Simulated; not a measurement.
# Li: molecular dynamics (part 1 of 4)

System: Li (defect cell, 17 atoms in the cell).
Method: DFT PBEsol, scalar-relativistic, plane waves, PAW, no spin polarisation.

One setting was made poor on purpose. It belongs to a series of runs on one base structure; here: dynamics from the start. Figures and captions count atoms from 1; the log counts them from 0 in places.

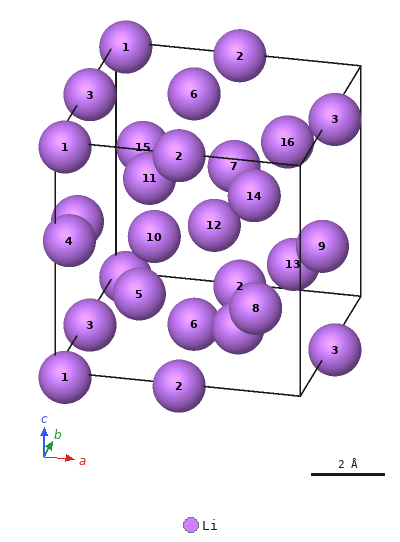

*The input geometry (spheres-only view of the cell of the calculation, seen at an oblique angle; atoms are numbered from 1 in the order of the input).*

**Results in brief**

| quantity | value |
| --- | --- |
| outcome | finished |
| mean temperature over the second half | 909 K |
| trajectory | 200 steps, 200 fs |
| ensemble | nvt_langevin |
| temperature in the input | 900.0 K |
| time step | 1 fs |
| electrons treated | 51 |
| potential energy (free energy of the electrons) (last step) | −3447.8989 eV |
| Fermi energy (last step) | 0.853 eV |
| largest force (length of the vector) (last step) | 1.183 eV/Å |
| hardware | 1 thread of Intel Xeon (Granite Rapids), 16 GiB of memory available, shared host |
| wall time | 3.2 min |
| peak memory | 0.43 GiB |

The program warns: the cutoff is below the recommended one. A deliberately poor setting: low cutoff. So short a trajectory is not equilibrated. The logged temperature at the start can lie below the typed one, since it is counted over all degrees of freedom.

**Input file**
```yaml
crystal:
  lattice:
    - [6.98, 0.0, 0.0]
    - [0.0, 6.98, 0.0]
    - [0.0, 0.0, 6.98]
  atoms:
    - { symbol: Li, position: [0.03667016, 0.01316062, -0.02759056] }
    - { symbol: Li, position: [0.50276625, 0.01164617, -0.01467724] }
    - { symbol: Li, position: [0.02875927, 0.45556808, 0.00670694] }
    - { symbol: Li, position: [0.04882472, 0.03586724, 0.55714927] }
    - { symbol: Li, position: [0.28265166, 0.24375844, 0.26107936] }
    - { symbol: Li, position: [0.41003872, 0.63213458, -0.025443] }
    - { symbol: Li, position: [0.49319118, -0.04281658, 0.52729887] }
    - { symbol: Li, position: [0.78395892, 0.13709236, 0.29868066] }
    - { symbol: Li, position: [-0.02375954, 0.4613336, 0.44773139] }
    - { symbol: Li, position: [0.21203962, 0.77526924, 0.27203031] }
    - { symbol: Li, position: [0.31168727, 0.29578266, 0.74308632] }
    - { symbol: Li, position: [0.52071836, 0.51920674, 0.4647783] }
    - { symbol: Li, position: [0.78548926, 0.7542824, 0.22188439] }
    - { symbol: Li, position: [0.7472468, 0.26256353, 0.72929214] }
    - { symbol: Li, position: [0.18524812, 0.69715517, 0.68989095] }
    - { symbol: Li, position: [0.76825256, 0.72660406, 0.76327523] }
    - { symbol: Li, position: [0.64798637, 0.39608189, 0.08682587] }
basis:
  ecutwfc: 250.0
kpoints:
  mp_grid: { grid: [2, 2, 2] }
hamiltonian:
  xc: pbesol
scf:
  occupations: { method: fermi_dirac, width: 0.1 }
  lower_state_search: "off"
  max_iter: 71
md:
  timestep: 1
  n_steps: 200
  ensemble: nvt_langevin
  temperature: 900.0
  initial_velocities: maxwell_boltzmann
  seed: 78718
  friction: 0.02
```

Command:
```bash
dft run input.yaml --threads 1 --pin off --max-ram 3072MiB --backend cpu --events-out ev --progress --plain --runs-dir out
```

**Log**
```
Warning: md: disabling space-group detection — thermal motion breaks the input geometry's symmetry, so no spatial operation reduces the k-mesh or symmetrises the density; time reversal is kept, so that k and −k are solved as one point where they differ and the mesh holds both, and exact exchange and, on two spinor components, a DFT+U term hold to it where the run has them: on two components no moment then forms, and a state that bears one, which a typed moment (crystal.atoms[].spin; refused beside efield: under a hybrid functional) reaches, can lie lower, under hf by electronvolts; crystal.symmetry.detect: false (a key that needs symmetry detection or time reversal refuses this as the deck is read) with time_reversal: false beside it drops time reversal too
Warning: basis.ecutwfc = 250 eV is below the records' recommended 420 eV, and the density's cutoff is lower with it unless basis.ecutrho_ratio is high enough to keep the records' density cutoff: compare with a run at a higher cutoff
Engine: dft, x86_64-unknown-linux-gnu
Pseudopotentials: kind: paw
Pseudopotential: Li, paw, valence charge 3, recommended cutoff 420 eV (normal), Li.paw
Functional definition: PBEsol
  exchange = pbesol_x
  correlation = pbesol_c
Crystal: 17 atoms, lattice volume = 340.068 Å³
Basis set: ecut = 250 eV, 2969 PW (Γ), exchange–correlation on 72×72×72 points (8 copies of the dense FFT grid, shifted against one another)
Bands: 43, of which v1, the nominal top of the filled ones, is band 26 counted from 1 (25 counted from 0)
Symmetry: 1 space group operations
k-points: 8
Non-local potential: Li, projectors of the file, l = 0: 3, l = 1: 2, l = 2: 1
PAW form: soft (Blöchl's): semilocal exchange-correlation on the pseudo side does not see the compensation charge
PAW one-centre angular grid: Li, 110 points (default); XC on 64 Gauss nodes
Initial density: superposition of atomic densities (neutral atoms: chi_scale 0, normalization atom), corrected by the library's trained network
Initial wavefunctions: pseudopotential atomic-orbital guess
Functional: x = pbesol(κ = 0.804, μ = 0.12345679012345678), c = pbesol(β = 0.046)
SCF iter   1: F=—  HF=-3449.741375 eV  |F-HF|=—  |Δ(HF+E_count)|=         —  Δρ=2.13e-3  dr2=2.02e-2  ethr=1.77e-3  ⟨swp⟩=10.5  Hψ=1949  notcnv=0  defer=14
preconditioner: auto → Kerker (q_TF=auto, 1.989 Å⁻¹)  [metal: Δε(μ)=0.078 eV  Ē_g=4.010 eV  σ=0.100 eV  W_gap=0.19  n_scr=32 (ndim 8)  ℏωp=8.3 eV  f_vac=0.000  D(μ)=8.10/eV (n_scr^D=56)]
SCF iter   2: F=—  HF=-3449.718455 eV  |F-HF|=—  |Δ(HF+E_count)|=   2.29e-2  Δρ=1.08e-3  dr2=7.98e-3  ethr=3.97e-5  ⟨swp⟩=2.2  Hψ=550  notcnv=0  defer=14
SCF iter   3: F=—  HF=-3449.713512 eV  |F-HF|=—  |Δ(HF+E_count)|=   4.94e-3  Δρ=3.26e-4  dr2=7.43e-4  ethr=1.56e-5  ⟨swp⟩=2.0  Hψ=457  notcnv=0  defer=14
SCF iter   4: F=—  HF=-3449.713433 eV  |F-HF|=—  |Δ(HF+E_count)|=   7.90e-5  Δρ=8.91e-5  dr2=5.80e-5  ethr=1.46e-6  ⟨swp⟩=1.0  Hψ=321  notcnv=0  defer=14
SCF iter   5: F=—  HF=-3449.713460 eV  |F-HF|=—  |Δ(HF+E_count)|=   2.67e-5  Δρ=1.05e-5  dr2=8.63e-7  ethr=1.14e-7  ⟨swp⟩=2.0  Hψ=392  notcnv=0  defer=14
SCF iter   6: F=—  HF=-3449.713460 eV  |F-HF|=—  |Δ(HF+E_count)|=   5.78e-7  Δρ=2.76e-6  dr2=6.39e-8  ethr=1.69e-9  ⟨swp⟩=1.5  Hψ=329  notcnv=0  defer=14
SCF iter   7: F=-3449.713459 eV  HF=-3449.713459 eV  |F-HF|=1.29e-9  |Δ(HF+E_count)|=   9.43e-9  Δρ=6.15e-7  dr2=3.36e-9  ethr=3.33e-11  ⟨swp⟩=3.0  Hψ=807  notcnv=0
SCF 1 converged in 7 iterations: F = -3449.713459 eV  dr2 = 3.36e-9
  greatest PAW one-centre occupation: 0.998 electrons in one spin orbital (limit 2), on the Li atom at site 16 (counted from 0), in its partial waves of l = 0
md step     0: t =     0.00 fs  T =   847.1 K  F+E_penalty+E_count = -3449.71345949 eV  E_kin = 1.861344 eV  (7 SCF iters)
Initial density: handed on by an earlier stage of this run
Initial wavefunctions: those handed on with the density
iter 1 solved again at ethr=1.85e-5 eV; its pass at ethr=3.10e-3 eV (dr2=9.42e-3 eV) is discarded
SCF iter   1: F=—  HF=-3449.713174 eV  |F-HF|=—  |Δ(HF+E_count)|=         —  Δρ=6.31e-4  dr2=9.46e-3  ethr=1.85e-5  ⟨swp⟩=1.5  Hψ=1435  notcnv=0
preconditioner: auto → Kerker (q_TF=auto, 1.989 Å⁻¹)  [metal: Δε(μ)=0.085 eV  Ē_g=4.011 eV  σ=0.100 eV  W_gap=0.21  n_scr=32 (ndim 8)  ℏωp=8.3 eV  f_vac=0.000  D(μ)=8.21/eV (n_scr^D=56)]
SCF iter   2: F=—  HF=-3449.711983 eV  |F-HF|=—  |Δ(HF+E_count)|=   1.19e-3  Δρ=3.74e-4  dr2=3.08e-3  ethr=1.85e-5  ⟨swp⟩=1.0  Hψ=344  notcnv=0
SCF iter   3: F=—  HF=-3449.711342 eV  |F-HF|=—  |Δ(HF+E_count)|=   6.41e-4  Δρ=6.10e-5  dr2=6.01e-5  ethr=6.05e-6  ⟨swp⟩=1.4  Hψ=347  notcnv=0
SCF iter   4: F=—  HF=-3449.711337 eV  |F-HF|=—  |Δ(HF+E_count)|=   5.03e-6  Δρ=1.01e-5  dr2=1.09e-6  ethr=1.18e-7  ⟨swp⟩=2.0  Hψ=420  notcnv=0
SCF iter   5: F=—  HF=-3449.711337 eV  |F-HF|=—  |Δ(HF+E_count)|=   7.38e-8  Δρ=3.11e-6  dr2=1.02e-7  ethr=2.13e-9  ⟨swp⟩=1.6  Hψ=351  notcnv=0
SCF iter   6: F=-3449.711337 eV  HF=-3449.711337 eV  |F-HF|=1.48e-9  |Δ(HF+E_count)|=   2.10e-8  Δρ=5.42e-7  dr2=3.05e-9  ethr=3.33e-11  ⟨swp⟩=3.8  Hψ=827  notcnv=0
SCF 2 converged in 6 iterations: F = -3449.711337 eV  dr2 = 3.05e-9
md step     1: t =     1.00 fs  T =   904.6 K  F+E_penalty+E_count = -3449.71133728 eV  E_kin = 1.987861 eV  (6 SCF iters)
[... from here on the SCF iterations and repeated set-up lines of each step are left out, up to the last step ...]
SCF 3 converged in 6 iterations: F = -3449.700136 eV  dr2 = 3.63e-9
md step     2: t =     2.00 fs  T =   817.7 K  F+E_penalty+E_count = -3449.70013554 eV  E_kin = 1.796892 eV  (6 SCF iters)
md step     3: t =     3.00 fs  T =   865.9 K  F+E_penalty+E_count = -3449.68055031 eV  E_kin = 1.902760 eV  (6 SCF iters)
md step     4: t =     4.00 fs  T =   778.1 K  F+E_penalty+E_count = -3449.65275987 eV  E_kin = 1.709756 eV  (6 SCF iters)
md step     5: t =     5.00 fs  T =   801.9 K  F+E_penalty+E_count = -3449.61811927 eV  E_kin = 1.762056 eV  (5 SCF iters)
md step     6: t =     6.00 fs  T =   830.0 K  F+E_penalty+E_count = -3449.57617507 eV  E_kin = 1.823752 eV  (5 SCF iters)
md step     7: t =     7.00 fs  T =   851.0 K  F+E_penalty+E_count = -3449.52678023 eV  E_kin = 1.869964 eV  (5 SCF iters)
md step     8: t =     8.00 fs  T =   857.1 K  F+E_penalty+E_count = -3449.47052259 eV  E_kin = 1.883396 eV  (5 SCF iters)
md step     9: t =     9.00 fs  T =   936.0 K  F+E_penalty+E_count = -3449.40688966 eV  E_kin = 2.056838 eV  (5 SCF iters)
md step    10: t =    10.00 fs  T =   865.5 K  F+E_penalty+E_count = -3449.33594257 eV  E_kin = 1.901951 eV  (6 SCF iters)
md step    11: t =    11.00 fs  T =   856.9 K  F+E_penalty+E_count = -3449.25869274 eV  E_kin = 1.882957 eV  (5 SCF iters)
md step    12: t =    12.00 fs  T =   874.5 K  F+E_penalty+E_count = -3449.17559420 eV  E_kin = 1.921584 eV  (5 SCF iters)
md step    13: t =    13.00 fs  T =   859.9 K  F+E_penalty+E_count = -3449.08656601 eV  E_kin = 1.889471 eV  (5 SCF iters)
md step    14: t =    14.00 fs  T =   841.5 K  F+E_penalty+E_count = -3448.99109385 eV  E_kin = 1.849073 eV  (5 SCF iters)
md step    15: t =    15.00 fs  T =   845.3 K  F+E_penalty+E_count = -3448.88800995 eV  E_kin = 1.857381 eV  (5 SCF iters)
md step    16: t =    16.00 fs  T =   842.2 K  F+E_penalty+E_count = -3448.78029653 eV  E_kin = 1.850655 eV  (5 SCF iters)
md step    17: t =    17.00 fs  T =   842.2 K  F+E_penalty+E_count = -3448.67174990 eV  E_kin = 1.850617 eV  (5 SCF iters)
md step    18: t =    18.00 fs  T =   744.5 K  F+E_penalty+E_count = -3448.56609608 eV  E_kin = 1.636059 eV  (5 SCF iters)
md step    19: t =    19.00 fs  T =   795.1 K  F+E_penalty+E_count = -3448.46509629 eV  E_kin = 1.747251 eV  (5 SCF iters)
md step    20: t =    20.00 fs  T =   758.0 K  F+E_penalty+E_count = -3448.36541511 eV  E_kin = 1.665551 eV  (6 SCF iters)
md step    21: t =    21.00 fs  T =   721.6 K  F+E_penalty+E_count = -3448.27071818 eV  E_kin = 1.585738 eV  (5 SCF iters)
md step    22: t =    22.00 fs  T =   704.2 K  F+E_penalty+E_count = -3448.18542273 eV  E_kin = 1.547530 eV  (5 SCF iters)
md step    23: t =    23.00 fs  T =   683.7 K  F+E_penalty+E_count = -3448.11422532 eV  E_kin = 1.502478 eV  (5 SCF iters)
md step    24: t =    24.00 fs  T =   681.8 K  F+E_penalty+E_count = -3448.05558171 eV  E_kin = 1.498213 eV  (5 SCF iters)
md step    25: t =    25.00 fs  T =   673.0 K  F+E_penalty+E_count = -3448.00462721 eV  E_kin = 1.478920 eV  (5 SCF iters)
md step    26: t =    26.00 fs  T =   606.7 K  F+E_penalty+E_count = -3447.96639956 eV  E_kin = 1.333232 eV  (6 SCF iters)
md step    27: t =    27.00 fs  T =   615.7 K  F+E_penalty+E_count = -3447.93905094 eV  E_kin = 1.352889 eV  (5 SCF iters)
md step    28: t =    28.00 fs  T =   598.2 K  F+E_penalty+E_count = -3447.92141608 eV  E_kin = 1.314544 eV  (5 SCF iters)
md step    29: t =    29.00 fs  T =   550.9 K  F+E_penalty+E_count = -3447.92150924 eV  E_kin = 1.210461 eV  (5 SCF iters)
md step    30: t =    30.00 fs  T =   560.9 K  F+E_penalty+E_count = -3447.94000529 eV  E_kin = 1.232445 eV  (6 SCF iters)
md step    31: t =    31.00 fs  T =   613.4 K  F+E_penalty+E_count = -3447.96873444 eV  E_kin = 1.347851 eV  (5 SCF iters)
md step    32: t =    32.00 fs  T =   637.9 K  F+E_penalty+E_count = -3448.00390305 eV  E_kin = 1.401797 eV  (4 SCF iters)
md step    33: t =    33.00 fs  T =   746.3 K  F+E_penalty+E_count = -3448.04920132 eV  E_kin = 1.639971 eV  (5 SCF iters)
md step    34: t =    34.00 fs  T =   725.3 K  F+E_penalty+E_count = -3448.09686600 eV  E_kin = 1.593757 eV  (5 SCF iters)
md step    35: t =    35.00 fs  T =   787.3 K  F+E_penalty+E_count = -3448.14448657 eV  E_kin = 1.730072 eV  (4 SCF iters)
md step    36: t =    36.00 fs  T =   880.5 K  F+E_penalty+E_count = -3448.19621246 eV  E_kin = 1.934801 eV  (4 SCF iters)
md step    37: t =    37.00 fs  T =   898.8 K  F+E_penalty+E_count = -3448.24434005 eV  E_kin = 1.975138 eV  (5 SCF iters)
md step    38: t =    38.00 fs  T =   846.0 K  F+E_penalty+E_count = -3448.28318902 eV  E_kin = 1.858966 eV  (5 SCF iters)
md step    39: t =    39.00 fs  T =   900.4 K  F+E_penalty+E_count = -3448.31201109 eV  E_kin = 1.978529 eV  (4 SCF iters)
md step    40: t =    40.00 fs  T =   933.5 K  F+E_penalty+E_count = -3448.33012209 eV  E_kin = 2.051271 eV  (6 SCF iters)
md step    41: t =    41.00 fs  T =   931.9 K  F+E_penalty+E_count = -3448.34153557 eV  E_kin = 2.047846 eV  (5 SCF iters)
md step    42: t =    42.00 fs  T =   955.2 K  F+E_penalty+E_count = -3448.35259248 eV  E_kin = 2.099014 eV  (5 SCF iters)
md step    43: t =    43.00 fs  T =   897.5 K  F+E_penalty+E_count = -3448.36375056 eV  E_kin = 1.972185 eV  (5 SCF iters)
md step    44: t =    44.00 fs  T =   904.8 K  F+E_penalty+E_count = -3448.37283026 eV  E_kin = 1.988287 eV  (5 SCF iters)
md step    45: t =    45.00 fs  T =   969.2 K  F+E_penalty+E_count = -3448.38211783 eV  E_kin = 2.129635 eV  (5 SCF iters)
md step    46: t =    46.00 fs  T =   944.6 K  F+E_penalty+E_count = -3448.39124276 eV  E_kin = 2.075768 eV  (5 SCF iters)
md step    47: t =    47.00 fs  T =   971.4 K  F+E_penalty+E_count = -3448.39909366 eV  E_kin = 2.134669 eV  (5 SCF iters)
md step    48: t =    48.00 fs  T =   992.3 K  F+E_penalty+E_count = -3448.40026638 eV  E_kin = 2.180406 eV  (4 SCF iters)
md step    49: t =    49.00 fs  T =   938.7 K  F+E_penalty+E_count = -3448.39338048 eV  E_kin = 2.062714 eV  (4 SCF iters)
md step    50: t =    50.00 fs  T =   879.4 K  F+E_penalty+E_count = -3448.37803799 eV  E_kin = 1.932334 eV  (6 SCF iters)
md step    51: t =    51.00 fs  T =   876.6 K  F+E_penalty+E_count = -3448.35387061 eV  E_kin = 1.926361 eV  (5 SCF iters)
md step    52: t =    52.00 fs  T =   887.9 K  F+E_penalty+E_count = -3448.32596439 eV  E_kin = 1.951118 eV  (5 SCF iters)
md step    53: t =    53.00 fs  T =   805.5 K  F+E_penalty+E_count = -3448.29468718 eV  E_kin = 1.769991 eV  (4 SCF iters)
md step    54: t =    54.00 fs  T =   757.1 K  F+E_penalty+E_count = -3448.25941905 eV  E_kin = 1.663662 eV  (5 SCF iters)
md step    55: t =    55.00 fs  T =   657.5 K  F+E_penalty+E_count = -3448.21836755 eV  E_kin = 1.444698 eV  (5 SCF iters)
md step    56: t =    56.00 fs  T =   614.8 K  F+E_penalty+E_count = -3448.17400963 eV  E_kin = 1.351070 eV  (4 SCF iters)
md step    57: t =    57.00 fs  T =   603.2 K  F+E_penalty+E_count = -3448.13068365 eV  E_kin = 1.325548 eV  (5 SCF iters)
md step    58: t =    58.00 fs  T =   524.3 K  F+E_penalty+E_count = -3448.09218619 eV  E_kin = 1.152143 eV  (5 SCF iters)
md step    59: t =    59.00 fs  T =   568.3 K  F+E_penalty+E_count = -3448.05883391 eV  E_kin = 1.248830 eV  (5 SCF iters)
md step    60: t =    60.00 fs  T =   570.4 K  F+E_penalty+E_count = -3448.02948600 eV  E_kin = 1.253511 eV  (6 SCF iters)
md step    61: t =    61.00 fs  T =   557.3 K  F+E_penalty+E_count = -3448.00593998 eV  E_kin = 1.224560 eV  (5 SCF iters)
md step    62: t =    62.00 fs  T =   657.5 K  F+E_penalty+E_count = -3447.98634698 eV  E_kin = 1.444884 eV  (5 SCF iters)
md step    63: t =    63.00 fs  T =   682.9 K  F+E_penalty+E_count = -3447.97112398 eV  E_kin = 1.500550 eV  (5 SCF iters)
md step    64: t =    64.00 fs  T =   716.9 K  F+E_penalty+E_count = -3447.95966893 eV  E_kin = 1.575353 eV  (5 SCF iters)
md step    65: t =    65.00 fs  T =   738.4 K  F+E_penalty+E_count = -3447.94649645 eV  E_kin = 1.622596 eV  (5 SCF iters)
md step    66: t =    66.00 fs  T =   795.1 K  F+E_penalty+E_count = -3447.93753237 eV  E_kin = 1.747125 eV  (5 SCF iters)
md step    67: t =    67.00 fs  T =   709.5 K  F+E_penalty+E_count = -3447.92970592 eV  E_kin = 1.559103 eV  (5 SCF iters)
md step    68: t =    68.00 fs  T =   736.3 K  F+E_penalty+E_count = -3447.91510002 eV  E_kin = 1.618010 eV  (5 SCF iters)
md step    69: t =    69.00 fs  T =   690.5 K  F+E_penalty+E_count = -3447.89931794 eV  E_kin = 1.517266 eV  (5 SCF iters)
```
